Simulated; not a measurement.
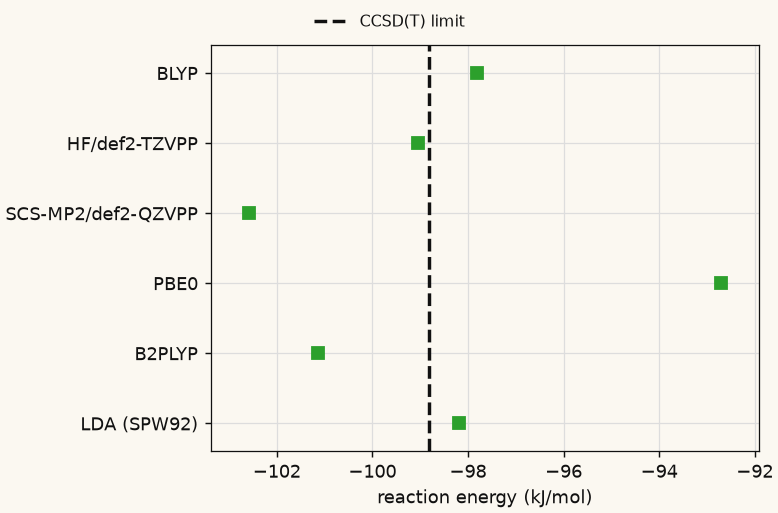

Electronic reaction energy of CH₄AlFS ([F][AlH][CH2]S) + C₂H₇N (CNC) → C₂H₇AlFN (C[N](C)[AlH][F]) + CH₄S (CS) (SMILES in brackets) at several levels (functionals in def2-TZVPP unless a basis is named), isolated molecules at PBE0-D4 triple-zeta geometries, minima by their frequencies, no zero-point or thermal terms. The line is frozen-core CCSD(T) at the basis limit (MP2 extrapolated from triple and quadruple zeta, plus CCSD(T) less MP2 in a smaller set). B2PLYP holds a correlation term that converges slowly with the basis, so part of the distance to the limit is basis error. No dispersion term is added to B2PLYP. The distance of SCS-MP2/def2-QZVPP to the limit includes basis error.

### What do zero-point energy and temperature add?

Zero-point change 0.6 kJ/mol; at 298.15 K and 1 bar the CCSD(T) limit plus thermal terms gives an enthalpy of reaction of −98.1 and a free energy of −94.4 kJ/mol (harmonic PBE0-D4 modes, ideal gas).

### What range do the values span, the line included?

From −102.6 kJ/mol (SCS-MP2/def2-QZVPP) to −92.7 kJ/mol (PBE0).

Caveats: one conformer of each flexible molecule.
